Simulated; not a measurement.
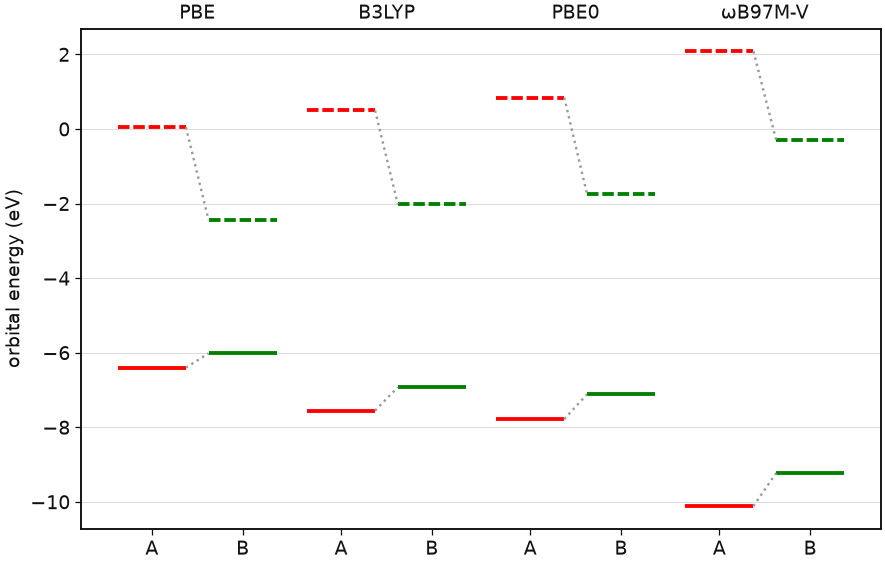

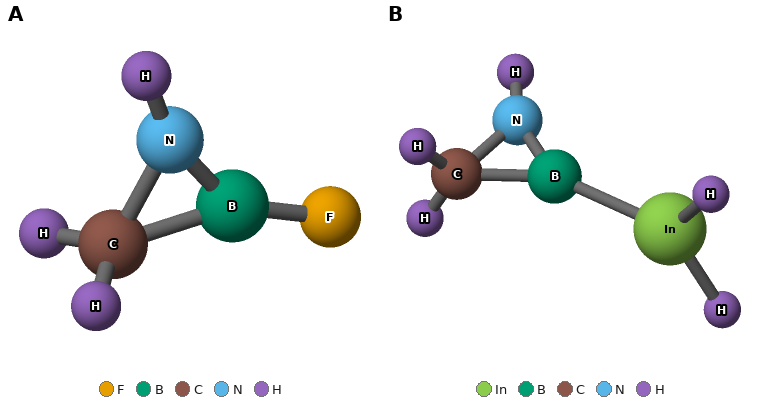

One change: A, CH₃BFN (SMILES FB1CN1), becomes B, CH₅BInN (SMILES [InH2][B]1CN1). F on B is replaced by InH₂. HOMO (solid) and LUMO (dashed) computed in def2-TZVPP at PBE0-D4/def2-TZVP geometries, both minima by their frequencies, gas phase. Empty levels above zero depend strongly on the basis.

Q: What does the change do to HOMO and LUMO?

A: PBE: the HOMO rises by 0.38 eV, the LUMO falls by 2.49 eV, and the separation goes from 6.45 to 3.57 eV. B3LYP: the HOMO rises by 0.63 eV, the LUMO falls by 2.51 eV, and the separation goes from 8.05 to 4.91 eV. PBE0: the HOMO rises by 0.66 eV, the LUMO falls by 2.58 eV, and the separation goes from 8.62 to 5.38 eV. ωB97M-V: the HOMO rises by 0.89 eV, the LUMO falls by 2.37 eV, and the separation goes from 12.20 to 8.94 eV.

Q: Do the functionals agree on the effect?

A: They agree on the direction for both levels; the HOMO shift lies between 0.38 and 0.89 eV and the LUMO shift between −2.58 and −2.37 eV, while the separations themselves differ by up to 5.8 eV between functionals.

Caveats: core potentials past krypton; spin-orbit coupling is left out, and with In it can shift these values.
